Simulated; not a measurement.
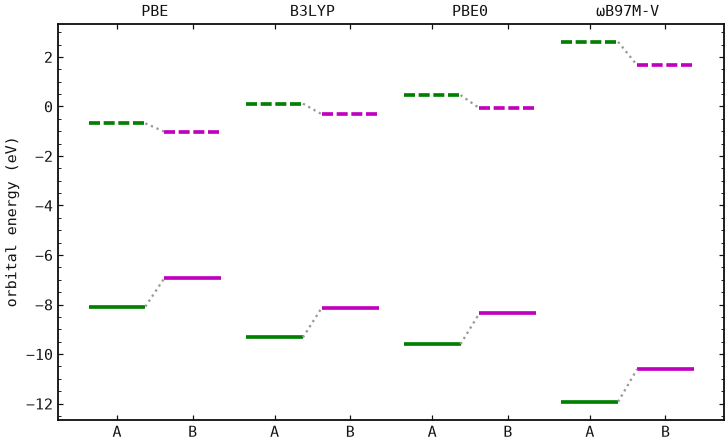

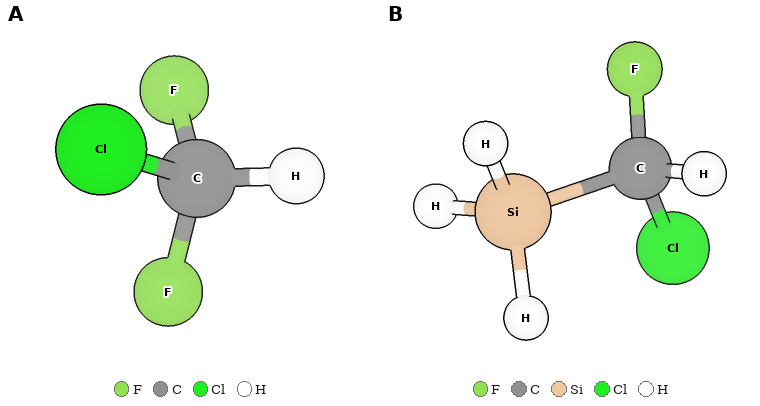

One change: A, CHClF₂ (SMILES FC(F)Cl), becomes B, CH₄ClFSi (SMILES F[C@@H]([SiH3])Cl). F on C is replaced by SiH₃. HOMO (solid) and LUMO (dashed) computed in def2-TZVPP at PBE0-D4/def2-TZVP geometries, both minima by their frequencies, gas phase. Empty levels above zero depend strongly on the basis.

Q: What does the change do to HOMO and LUMO?

A: PBE: the HOMO rises by 1.14 eV, the LUMO falls by 0.33 eV, and the separation goes from 7.40 to 5.93 eV. B3LYP: the HOMO rises by 1.21 eV, the LUMO falls by 0.43 eV, and the separation goes from 9.44 to 7.81 eV. PBE0: the HOMO rises by 1.25 eV, the LUMO falls by 0.53 eV, and the separation goes from 10.06 to 8.27 eV. ωB97M-V: the HOMO rises by 1.32 eV, the LUMO falls by 0.94 eV, and the separation goes from 14.54 to 12.27 eV.

Q: Do the functionals agree on the effect?

A: They agree on the direction for both levels; the HOMO shift lies between 1.14 and 1.32 eV and the LUMO shift between −0.94 and −0.33 eV, while the separations themselves differ by up to 7.1 eV between functionals.
